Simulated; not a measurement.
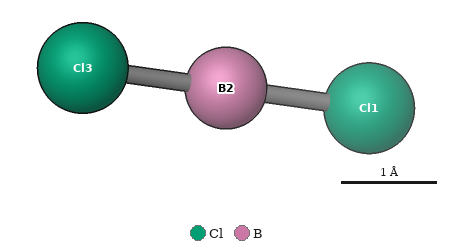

**Figure 1.** The structure (ball-and-stick view, seen at a tilt; atoms are numbered from 1 in the order of the input).

Single-point calculation, with input and output: BCl$_{2}$ (charge +1)

- system: BCl$_{2}$, charge +1
- method: HF/cc-pV(T+d)Z, UHF

The geometry comes from this level: PBE0-D4/def2-TZVP.

**The input**
```yaml
crystal:
  periodic: [false, false, false]
  atoms:
    - {symbol: Cl, position_ang: [-1.267920, 0.785680, -0.605300]}
    - {symbol: B, position_ang: [0.000010, 0.000020, 0.000000]}
    - {symbol: Cl, position_ang: [1.267910, -0.785700, 0.605290]}
basis:
  gaussian:
    orbitals: cc-pV_T+d_Z.json
    fitting: {mean_field: cc-pVTZ-jkfit}
    symmetry_tolerance_ang: 0.01
total_charge: 1
magnetization:
  spin_polarized: true
hamiltonian:
  xc: hf
  pseudopotentials: {relativity: none}
scf:
  lower_state_search: full
output: {orbitals: {seedname: orbitals}}
```

Run on 1 thread of Arm Neoverse V1, 112 GiB of memory available, shared host.

Run as:
```bash
dft run in.yaml --threads 1 --pin off --max-ram 3480MiB --events-out events.jsonl --progress --plain --runs-dir runs
```

**Output**
```
Functional definition: HF
  name "HF"
  exchange = exact_x
  correlation = 0
321 factors; integrals over basis functions are off by at most 1.4e0 eV
mean field evaluation 1: about -25672.7265 eV, gradient 1.3e1 eV
mean field evaluation 2: about -25673.4761 eV, gradient 6.7e0 eV
mean field evaluation 4: about -25673.6822 eV, gradient 3.2e-1 eV
mean field -25673.68306282 eV, -943.4904503111 hartree, gradient 1.4e-5 eV, S^2 0.000000; 0 other end points of the search recorded, 0 dependent functions left out
reference -25673.68306282 eV, -943.4904503111 hartree; 19, 19 occupied and 89, 89 virtual orbitals, 321 factors
Total energy: -25673.68306282 eV, -943.4904503111 hartree
```

**Summary**

```csv
quantity,value
outcome,converged
total energy,−943.490450 hartree
basis functions,108
SCF solution under orbital rotations,stable
HOMO,−20.25 eV
LUMO,−4.34 eV
wall time,0.82 s
peak memory,0.12 GiB
```
